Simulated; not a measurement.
**Single-point calculation of Ga46Cd2O72 (part 1 of 2)**

Ga46Cd2O72 (defect cell, 120 atoms in the cell), computed with DFT, HSE06, PAW, plane waves (unnamed code).

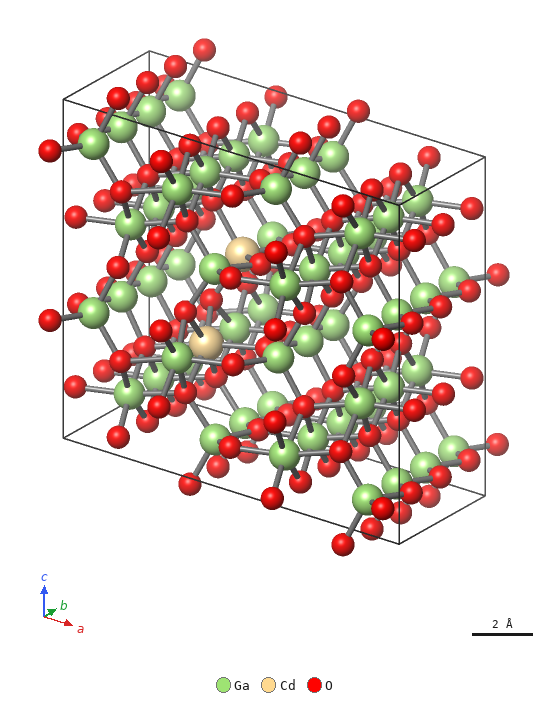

The structure as given in the input (ball-and-stick view of the cell of the calculation, seen slightly off an axis; bonded neighbours outside the cell are drawn too). An atom can appear more than once, as a periodic image.

## Input
```yaml
crystal:
  lattice:
    - [12.277475, 0.000000, 0.000875]
    - [0.000000, 9.141769, 0.000000]
    - [-2.757181, 0.000000, 11.289146]
  atoms:
    - { symbol: Ga, position: [0.410864, 0.166348, 0.100772] }
    - { symbol: Ga, position: [0.410741, 0.157001, 0.605615] }
    - { symbol: Ga, position: [0.412178, 0.502875, 0.101629] }
    - { symbol: Ga, position: [0.409931, 0.834708, 0.101526] }
    - { symbol: Ga, position: [0.410809, 0.831628, 0.602132] }
    - { symbol: Ga, position: [0.154571, 0.167188, 0.155442] }
    - { symbol: Ga, position: [0.158033, 0.166467, 0.656757] }
    - { symbol: Ga, position: [0.155054, 0.503452, 0.153317] }
    - { symbol: Ga, position: [0.156917, 0.499439, 0.658469] }
    - { symbol: Ga, position: [0.155408, 0.835609, 0.156115] }
    - { symbol: Ga, position: [0.158106, 0.833002, 0.657246] }
    - { symbol: Ga, position: [0.090119, 0.000162, 0.397437] }
    - { symbol: Ga, position: [0.090066, 0.000841, 0.896168] }
    - { symbol: Ga, position: [0.088779, 0.334396, 0.397488] }
    - { symbol: Ga, position: [0.088495, 0.333272, 0.897617] }
    - { symbol: Ga, position: [0.091758, 0.667435, 0.396260] }
    - { symbol: Ga, position: [0.087450, 0.668407, 0.895941] }
    - { symbol: Ga, position: [0.906856, 0.000684, 0.102226] }
    - { symbol: Ga, position: [0.908428, 0.999722, 0.602191] }
    - { symbol: Ga, position: [0.908566, 0.334811, 0.102195] }
    - { symbol: Ga, position: [0.909406, 0.332739, 0.601994] }
    - { symbol: Ga, position: [0.907999, 0.668837, 0.101728] }
    - { symbol: Ga, position: [0.908895, 0.666774, 0.601906] }
    - { symbol: Ga, position: [0.659305, 0.000392, 0.157211] }
    - { symbol: Ga, position: [0.661879, 0.998255, 0.659091] }
    - { symbol: Ga, position: [0.658820, 0.333909, 0.157704] }
    - { symbol: Ga, position: [0.664593, 0.330698, 0.657797] }
    - { symbol: Ga, position: [0.659857, 0.668079, 0.157014] }
    - { symbol: Ga, position: [0.664168, 0.668764, 0.658284] }
    - { symbol: Ga, position: [0.340847, 0.997151, 0.344033] }
    - { symbol: Ga, position: [0.340894, 0.999976, 0.841424] }
    - { symbol: Ga, position: [0.338116, 0.333985, 0.844079] }
    - { symbol: Ga, position: [0.339648, 0.672981, 0.334680] }
    - { symbol: Ga, position: [0.338564, 0.666249, 0.843396] }
    - { symbol: Ga, position: [0.598431, 0.163775, 0.401778] }
    - { symbol: Ga, position: [0.590496, 0.167447, 0.896288] }
    - { symbol: Ga, position: [0.598950, 0.503350, 0.401478] }
    - { symbol: Ga, position: [0.590033, 0.500113, 0.895940] }
    - { symbol: Ga, position: [0.591559, 0.833338, 0.399625] }
    - { symbol: Ga, position: [0.590057, 0.833471, 0.896266] }
    - { symbol: Ga, position: [0.841697, 0.166907, 0.342616] }
    - { symbol: Ga, position: [0.841532, 0.166087, 0.844470] }
    - { symbol: Ga, position: [0.842071, 0.500920, 0.342168] }
    - { symbol: Ga, position: [0.840825, 0.500114, 0.843950] }
    - { symbol: Ga, position: [0.841016, 0.833599, 0.343377] }
    - { symbol: Ga, position: [0.841567, 0.834591, 0.844303] }
    - { symbol: Cd, position: [0.407636, 0.494303, 0.599509] }
    - { symbol: Cd, position: [0.341342, 0.333135, 0.338149] }
    - { symbol: O, position: [0.325728, 0.147827, 0.453484] }
    - { symbol: O, position: [0.334538, 0.166391, 0.945266] }
    - { symbol: O, position: [0.308346, 0.516299, 0.430825] }
    - { symbol: O, position: [0.332632, 0.500375, 0.948514] }
    - { symbol: O, position: [0.334147, 0.830646, 0.444980] }
    - { symbol: O, position: [0.334512, 0.834143, 0.945089] }
    - { symbol: O, position: [0.324442, 0.154074, 0.213786] }
    - { symbol: O, position: [0.326097, 0.166002, 0.719552] }
    - { symbol: O, position: [0.322281, 0.518511, 0.208431] }
    - { symbol: O, position: [0.318036, 0.499256, 0.731111] }
    - { symbol: O, position: [0.326968, 0.836732, 0.217573] }
    - { symbol: O, position: [0.326381, 0.832737, 0.717498] }
    - { symbol: O, position: [0.003068, 0.166506, 0.372408] }
    - { symbol: O, position: [0.002742, 0.166312, 0.873360] }
    - { symbol: O, position: [0.003364, 0.502035, 0.372275] }
    - { symbol: O, position: [0.002718, 0.500452, 0.872316] }
    - { symbol: O, position: [0.003247, 0.833416, 0.372422] }
    - { symbol: O, position: [0.002417, 0.835649, 0.871945] }
    - { symbol: O, position: [0.163466, 0.001184, 0.053824] }
    - { symbol: O, position: [0.163213, 0.999053, 0.554988] }
    - { symbol: O, position: [0.165313, 0.333975, 0.053688] }
    - { symbol: O, position: [0.164515, 0.333846, 0.554497] }
    - { symbol: O, position: [0.162007, 0.670789, 0.052014] }
    - { symbol: O, position: [0.164474, 0.665701, 0.554443] }
    - { symbol: O, position: [0.834768, 0.000425, 0.444795] }
    - { symbol: O, position: [0.832834, 0.000393, 0.946192] }
    - { symbol: O, position: [0.834528, 0.334111, 0.444732] }
    - { symbol: O, position: [0.833849, 0.333642, 0.945625] }
    - { symbol: O, position: [0.833669, 0.666442, 0.444981] }
    - { symbol: O, position: [0.833194, 0.667383, 0.945237] }
    - { symbol: O, position: [0.171158, 0.000116, 0.280024] }
    - { symbol: O, position: [0.173068, 0.999783, 0.781199] }
    - { symbol: O, position: [0.157083, 0.333600, 0.270247] }
    - { symbol: O, position: [0.169413, 0.328727, 0.781420] }
    - { symbol: O, position: [0.167416, 0.673828, 0.274929] }
    - { symbol: O, position: [0.169755, 0.671313, 0.781092] }
    - { symbol: O, position: [0.826191, 0.999972, 0.218913] }
    - { symbol: O, position: [0.829425, 0.999220, 0.720970] }
    - { symbol: O, position: [0.826763, 0.334209, 0.218567] }
    - { symbol: O, position: [0.829388, 0.333046, 0.720424] }
    - { symbol: O, position: [0.826725, 0.668242, 0.218453] }
    - { symbol: O, position: [0.829264, 0.667137, 0.720703] }
    - { symbol: O, position: [0.497224, 0.000343, 0.128682] }
    - { symbol: O, position: [0.500500, 0.994908, 0.629683] }
    - { symbol: O, position: [0.495565, 0.334057, 0.132237] }
    - { symbol: O, position: [0.507696, 0.310515, 0.627891] }
    - { symbol: O, position: [0.497980, 0.669533, 0.128803] }
    - { symbol: O, position: [0.508294, 0.680439, 0.632844] }
    - { symbol: O, position: [0.505263, 0.001387, 0.374745] }
    - { symbol: O, position: [0.503434, 0.000496, 0.871845] }
    - { symbol: O, position: [0.519891, 0.333861, 0.380593] }
    - { symbol: O, position: [0.502216, 0.333701, 0.870070] }
    - { symbol: O, position: [0.504835, 0.665177, 0.375473] }
    - { symbol: O, position: [0.502495, 0.666753, 0.871923] }
    - { symbol: O, position: [0.663273, 0.168018, 0.054367] }
    - { symbol: O, position: [0.676946, 0.161674, 0.557210] }
    - { symbol: O, position: [0.662884, 0.500129, 0.054082] }
    - { symbol: O, position: [0.672532, 0.501221, 0.558375] }
    - { symbol: O, position: [0.664981, 0.834230, 0.053902] }
    - { symbol: O, position: [0.673573, 0.834978, 0.554268] }
    - { symbol: O, position: [0.674814, 0.165692, 0.280456] }
    - { symbol: O, position: [0.676244, 0.164295, 0.783491] }
    - { symbol: O, position: [0.674951, 0.502512, 0.280089] }
    - { symbol: O, position: [0.674238, 0.498805, 0.781963] }
    - { symbol: O, position: [0.672937, 0.833856, 0.281614] }
    - { symbol: O, position: [0.676174, 0.835165, 0.783605] }
    - { symbol: O, position: [0.993283, 0.166709, 0.125664] }
    - { symbol: O, position: [0.995592, 0.166049, 0.627236] }
    - { symbol: O, position: [0.993534, 0.502276, 0.124718] }
    - { symbol: O, position: [0.995491, 0.500016, 0.627900] }
    - { symbol: O, position: [0.993731, 0.835523, 0.126454] }
    - { symbol: O, position: [0.995546, 0.833133, 0.627120] }
  symmetry: { detect: false }
kpoints:
  mp_grid: { grid: [1, 1, 1], shift: [0.25, 0.25, 0.25] }
hamiltonian:
  xc: hse06
scf:
  occupations: { method: fermi_dirac, width: 0.01 }
output:
  forces: true
  eigenvalues: true
  populations: true
  eigenstates: { kpoints: [[0.25, 0.25, 0.25]], e_range: [-6.0, 6.0], localisation: true }
```

Machine: 1 × NVIDIA H100 80GB HBM3, 4 threads of AMD EPYC, 45 GiB of memory available, shared host.

Run as:
```bash
dft run in.yaml --threads 4 --pin off --max-ram 42750MiB --runs-dir r --events-out ev --progress --plain --backend cuda --devices 0, --max-vram 37GiB
```

## Output
```
Pseudopotentials: kind: paw
Functional definition: HSE06
  parameter a = 0.25
  parameter omega = 0.11/bohr
  exchange = pbe_x - a*pbe_x_sr(omega) + a*exact_x_sr(omega)
  correlation = pbe_c
Crystal: 120 atoms, lattice volume = 1267.091 Å³
Basis set: ecut = 420 eV, 24771 PW (Γ), exchange–correlation on 180×128×160 points (8 copies of the dense FFT grid, shifted against one another)
Bands: 655, of which v1, the nominal top of the filled ones, is band 535 counted from 1 (534 counted from 0)
Symmetry: 1 space group operations
k-points: 1
Non-local potential: Ga, projectors of the file, l = 0: 2, l = 1: 2, l = 2: 3, l = 3: 1
Non-local potential: Cd, projectors of the file, l = 0: 3, l = 1: 2, l = 2: 2, l = 3: 1
Non-local potential: O, projectors of the file, l = 0: 2, l = 1: 2, l = 2: 1
PAW form: soft (Blöchl's): semilocal exchange-correlation on the pseudo side does not see the compensation charge
PAW frozen core: Ga, regenerated for the run's functional, and the local potential with it (the file was generated under x = pbe(κ = 0.804, μ = 0.2195149727645171), c = pbe(β = 0.06672455060314922))
PAW frozen core: Cd, regenerated for the run's functional, and the local potential with it (the file was generated under x = pbe(κ = 0.804, μ = 0.2195149727645171), c = pbe(β = 0.06672455060314922))
PAW frozen core: O, regenerated for the run's functional, and the local potential with it (the file was generated under x = pbe(κ = 0.804, μ = 0.2195149727645171), c = pbe(β = 0.06672455060314922))
PAW one-centre angular grid: Ga, 590 points (default); XC on 64 Gauss nodes
PAW one-centre angular grid: Cd, 590 points (default); XC on 64 Gauss nodes
PAW one-centre angular grid: O, 110 points (default); XC on 96 Gauss nodes
Initial density: superposition of atomic densities (neutral atoms: chi_scale 0, normalization atom), corrected by the library's trained network
Initial wavefunctions: pseudopotential atomic-orbital guess
Functional: x = pbe(κ = 0.804, μ = 0.2195149727645171), c = pbe(β = 0.06672455060314922), warm-up for x = pbe(κ = 0.804, μ = 0.2195149727645171) + 0.25 (exact − pbe) at short range (hse, ω = 0.20786987370883472 Å⁻¹), c = pbe(β = 0.06672455060314922); HSE06 as pw.x's `hse` composes it (authors' and Libxc's form: `xc: wpbeh`)
SCF iter   1: F=—  HF=-231415.488425 eV  |F-HF|=—  |Δ(HF+E_count)|=         —  Δρ=1.73e-2  dr2=6.71e0  ethr=1.77e-3  ⟨swp⟩=14.0  Hψ=2946  notcnv=0
preconditioner: auto → none  [insulator: Δε(μ)=0.478 eV  Ē_g=17.591 eV  σ=0.010 eV  W_gap=1.00  n_scr=394 (ndim 8)  ℏωp=33.9 eV  f_vac=0.015  D(μ)=0.00/eV (n_scr^D=0)]
SCF iter   2: F=—  HF=-231420.755826 eV  |F-HF|=—  |Δ(HF+E_count)|=    5.27e0  Δρ=3.72e-2  dr2=3.22e1  ethr=6.28e-4  ⟨swp⟩=8.0  Hψ=1931  notcnv=0  recentre
SCF iter   3: F=—  HF=-231414.850906 eV  |F-HF|=—  |Δ(HF+E_count)|=    5.90e0  Δρ=2.11e-2  dr2=8.30e0  ethr=6.28e-4  ⟨swp⟩=10.0  Hψ=1850  notcnv=0  defer=10
SCF iter   4: F=—  HF=-231414.666077 eV  |F-HF|=—  |Δ(HF+E_count)|=   1.85e-1  Δρ=1.03e-2  dr2=2.17e0  ethr=6.28e-4  ⟨swp⟩=7.0  Hψ=1342  notcnv=0  defer=1
SCF iter   5: F=—  HF=-231414.509701 eV  |F-HF|=—  |Δ(HF+E_count)|=   1.56e-1  Δρ=7.16e-3  dr2=7.08e-1  ethr=2.03e-4  ⟨swp⟩=15.0  Hψ=1416  notcnv=0  defer=4
SCF iter   6: F=—  HF=-231414.484857 eV  |F-HF|=—  |Δ(HF+E_count)|=   2.48e-2  Δρ=6.10e-3  dr2=6.67e-1  ethr=6.62e-5  ⟨swp⟩=13.0  Hψ=1475  notcnv=0  defer=5
SCF iter   7: F=—  HF=-231414.518189 eV  |F-HF|=—  |Δ(HF+E_count)|=   3.33e-2  Δρ=7.42e-3  dr2=9.64e-1  ethr=6.23e-5  ⟨swp⟩=8.0  Hψ=1450  notcnv=0  defer=4
SCF iter   8: F=—  HF=-231414.463148 eV  |F-HF|=—  |Δ(HF+E_count)|=   5.50e-2  Δρ=4.14e-3  dr2=2.71e-1  ethr=6.23e-5  ⟨swp⟩=20.0  Hψ=1345  notcnv=1  defer=2
SCF iter   9: F=—  HF=-231414.469288 eV  |F-HF|=—  |Δ(HF+E_count)|=   6.14e-3  Δρ=9.38e-3  dr2=1.85e0  ethr=2.53e-5  ⟨swp⟩=6.0  Hψ=1375  notcnv=0  defer=4  recentre
SCF iter  10: F=—  HF=-231414.458811 eV  |F-HF|=—  |Δ(HF+E_count)|=   1.05e-2  Δρ=3.04e-3  dr2=1.71e-1  ethr=2.53e-5  ⟨swp⟩=5.0  Hψ=1332  notcnv=0  defer=4
SCF iter  11: F=—  HF=-231414.454212 eV  |F-HF|=—  |Δ(HF+E_count)|=   4.60e-3  Δρ=1.90e-3  dr2=7.13e-2  ethr=1.60e-5  ⟨swp⟩=5.0  Hψ=1325  notcnv=0  defer=4
SCF iter  12: F=—  HF=-231414.452588 eV  |F-HF|=—  |Δ(HF+E_count)|=   1.62e-3  Δρ=1.67e-3  dr2=5.58e-2  ethr=6.66e-6  ⟨swp⟩=11.0  Hψ=1328  notcnv=0  defer=5
SCF iter  13: F=—  HF=-231414.451326 eV  |F-HF|=—  |Δ(HF+E_count)|=   1.26e-3  Δρ=7.15e-4  dr2=9.58e-3  ethr=5.21e-6  ⟨swp⟩=5.0  Hψ=1273  notcnv=0  defer=5
SCF iter  14: F=—  HF=-231414.451139 eV  |F-HF|=—  |Δ(HF+E_count)|=   1.87e-4  Δρ=2.60e-4  dr2=1.42e-3  ethr=8.96e-7  ⟨swp⟩=13.0  Hψ=1291  notcnv=0  defer=6
SCF iter  15: F=—  HF=-231414.451142 eV  |F-HF|=—  |Δ(HF+E_count)|=   2.83e-6  Δρ=1.67e-4  dr2=5.27e-4  ethr=1.32e-7  ⟨swp⟩=8.0  Hψ=1269  notcnv=0  defer=6
SCF iter  16: F=—  HF=-231414.451112 eV  |F-HF|=—  |Δ(HF+E_count)|=   2.94e-5  Δρ=1.45e-4  dr2=4.30e-4  ethr=4.93e-8  ⟨swp⟩=4.0  Hψ=1216  notcnv=0  defer=5
SCF iter  17: F=—  HF=-231414.451116 eV  |F-HF|=—  |Δ(HF+E_count)|=   3.20e-6  Δρ=1.21e-4  dr2=2.55e-4  ethr=4.02e-8  ⟨swp⟩=5.0  Hψ=1212  notcnv=0  defer=5
SCF iter  18: F=—  HF=-231414.451103 eV  |F-HF|=—  |Δ(HF+E_count)|=   1.32e-5  Δρ=3.98e-5  dr2=2.82e-5  ethr=2.38e-8  ⟨swp⟩=4.0  Hψ=1208  notcnv=0  defer=5
iter 19 solved again at ethr=1.36e-10 eV; its pass at ethr=2.63e-9 eV (dr2=1.45e-6 eV) is discarded
SCF iter  19: F=—  HF=-231414.451102 eV  |F-HF|=—  |Δ(HF+E_count)|=   1.62e-7  Δρ=1.05e-5  dr2=1.48e-6  ethr=1.36e-10  ⟨swp⟩=5.0  Hψ=2421  notcnv=0  defer=5
Initial density: handed on by an earlier stage of this run
Initial wavefunctions: those handed on with the density
Functional: x = pbe(κ = 0.804, μ = 0.2195149727645171) + 0.25 (exact − pbe) at short range (hse, ω = 0.20786987370883472 Å⁻¹), c = pbe(β = 0.06672455060314922); HSE06 as pw.x's `hse` composes it (authors' and Libxc's form: `xc: wpbeh`)
Exchange kernel: α = 0.2500, screened, ω = 0.2079 Å⁻¹, Wigner–Seitz truncation, v(0) = 933.6436 eV·Å³, q-mesh 1×1×1, nearest image of the exchange supercell L = 9.14 Å, pair-density grid 60×45×54, without the augmentation charges, whose exchange is taken in its separable form (sized by the pseudopotential files, 80×64×80 at the most), smooth part of the exchange summed in real space on grids 66×42
Frozen-core exchange: fock
preconditioner: auto → none  [insulator: Δε(μ)=0.551 eV  Ē_g=20.748 eV  σ=0.010 eV  W_gap=1.00  n_scr=394 (ndim 8)  ℏωp=33.9 eV  f_vac=0.013  D(μ)=0.00/eV (n_scr^D=0)]
hybrid outer 1: dexx = +4.808e-1 eV, tail = 2.85e-1 eV
preconditioner: auto → none  [insulator: Δε(μ)=0.383 eV  Ē_g=20.656 eV  σ=0.010 eV  W_gap=1.00  n_scr=394 (ndim 8)  ℏωp=33.9 eV  f_vac=0.018  D(μ)=0.00/eV (n_scr^D=0)]
hybrid outer 2: dexx = +7.843e-3 eV, tail = 7.66e-3 eV, Δε = 7.20e-2 eV (about 2.05e-2 eV left of the loop's levels), ΔF = 1.21e-1 eV/Å (tail 1.50e-1)
preconditioner: auto → none  [insulator: Δε(μ)=0.354 eV  Ē_g=20.649 eV  σ=0.010 eV  W_gap=1.00  n_scr=394 (ndim 8)  ℏωp=33.9 eV  f_vac=0.019  D(μ)=0.00/eV (n_scr^D=0)]
hybrid outer 3: dexx = +1.548e-3 eV, tail = 9.10e-4 eV, Δε = 4.86e-2 eV (about 1.16e-2 eV left of the loop's levels), ΔF = 6.74e-2 eV/Å (tail 5.39e-2)
preconditioner: auto → none  [insulator: Δε(μ)=0.334 eV  Ē_g=20.647 eV  σ=0.010 eV  W_gap=1.00  n_scr=394 (ndim 8)  ℏωp=33.9 eV  f_vac=0.019  D(μ)=0.00/eV (n_scr^D=0)]
Mixer restart at iter 10: flushing history
SCF iter  22: F=—  HF=-231435.840669 eV  |F-HF|=—  |Δ(HF+E_count)|=   1.05e-9  Δρ=4.22e-7  dr2=4.13e-9  ethr=1.43e-11 (applied; sched 1.00e-12)  ⟨swp⟩=14.0  Hψ=1248  notcnv=0  recentre
SCF iter  23: F=—  HF=-231435.840669 eV  |F-HF|=—  |Δ(HF+E_count)|=  1.75e-10  Δρ=3.57e-7  dr2=3.38e-9  ethr=1.45e-11 (applied; sched 1.00e-12)  ⟨swp⟩=11.0  Hψ=1202  notcnv=0
SCF iter  24: F=—  HF=-231435.840669 eV  |F-HF|=—  |Δ(HF+E_count)|=  4.95e-10  Δρ=1.25e-7  dr2=3.26e-10  ethr=1.43e-11 (applied; sched 1.00e-12)  ⟨swp⟩=12.0  Hψ=1227  notcnv=0
SCF iter  25: F=-231435.840669 eV  HF=-231435.840669 eV  |F-HF|=1.46e-10  |Δ(HF+E_count)|=  1.75e-10  Δρ=6.56e-8  dr2=4.11e-11  ethr=1.43e-11 (applied; sched 1.00e-12)  ⟨swp⟩=14.0  Hψ=1248  notcnv=0
SCF 5 converged in 25 iterations: F = -231435.840669 eV  dr2 = 4.11e-11
  Residual-converged pass: ⟨swp⟩=3.0  Hψ=1236  notcnv=0  max |occ|·‖R‖ = 2.2e-7 eV (tolerance 2.7e-7 eV)  dr2=4.19e-11  dr2_onsite=1.97e-12  max |Δocc| = 4.6e-17
  greatest PAW one-centre occupation: 1.001 electrons in one spin orbital (limit 2), on the Cd atom at site 46 (counted from 0), in its partial waves of l = 1
hybrid outer 4: dexx = +1.302e-4 eV, tail = 2.06e-6 eV, Δε = 6.46e-3 eV (about 1.29e-3 eV left of the loop's levels), ΔF = 4.63e-3 eV/Å (tail 1.47e-3)
```

Timing: the HSE06 single point behind this (120 atoms in its input) took 2.7 min of wall time on one NVIDIA H100 GPU, with 4 threads of AMD EPYC 7R13. The machine was shared, and the unnamed code was a development build.
